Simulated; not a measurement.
Single-point calculation of SiHOF2

The run: single-point calculation of SiHOF2, multiplicity 2. Method and program: PBE/def2-TZVP, UKS.

The geometry was optimised with PBE0/def2-SVP.

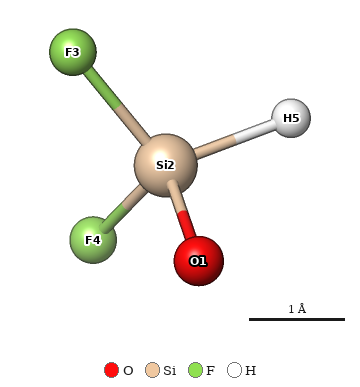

*The input geometry (ball-and-stick view, seen at a tilt; atoms are numbered from 1 in the order of the input).*

Bond lengths as drawn: F–Si 1.60 Å, H–Si 1.48 Å and O–Si 1.67 Å.

The input:
```yaml
crystal:
  periodic: [false, false, false]
  atoms:
    - {symbol: O, position_ang: [0.048270, 1.177365, -0.544265]}
    - {symbol: Si, position_ang: [0.117385, -0.263826, 0.292999]}
    - {symbol: F, position_ang: [0.732175, -1.436575, -0.610003]}
    - {symbol: F, position_ang: [-1.344093, -0.761787, 0.722918]}
    - {symbol: H, position_ang: [0.965764, 0.037922, 1.461751]}
basis:
  gaussian: {orbitals: def2-TZVP}
magnetization: {spin_polarized: true, initial_magnetization: 1}
hamiltonian: {xc: {name: PBE}}
```

Run as:
```bash
dft run input.yaml --threads 1 --pin off --max-ram 3480MiB --events-out events.jsonl --progress --plain --runs-dir runs
```

Log:
```
Functional definition: PBE
  name "PBE"
  parameter kappa = 0.804
  parameter beta = 0.06672455060314922
  exchange = pbe_x(kappa = kappa, mu = beta*pi^2/3)
  correlation = pbe_c(beta = beta)
759 factors; their error is unknown
mean field evaluation 1: about -15362.9680 eV, gradient 4.5e1 eV
mean field evaluation 2: about -15329.2277 eV, gradient 1.0e2 eV
mean field evaluation 4: about -15368.5463 eV, gradient 1.4e1 eV
mean field evaluation 8: about -15369.2572 eV, gradient 1.2e-1 eV
mean field evaluation 16: about -15369.2484 eV, gradient 3.3e-4 eV
mean field evaluation 32: about -15369.2418 eV, gradient 3.6e-1 eV
mean field -15369.24837958 eV, -564.8094602989 hartree, gradient 5.1e-6 eV, S^2 0.752513; 5 other end points of the search recorded, 0 dependent functions left out
reference -15369.24841011 eV, -564.8094614206 hartree; 21, 20 occupied and 115, 116 virtual orbitals, 759 factors
Total energy: -15369.24841011 eV, -564.8094614206 hartree
```

Results in brief:

```tsv
quantity	value
outcome	converged
total energy	−564.809461 hartree
basis functions	136
⟨S²⟩	0.753
SCF solution under orbital rotations	stable
hardware	1 thread of Arm Neoverse V2, 24 GiB of memory available, shared host
wall time	12 s
peak memory	0.22 GiB
```
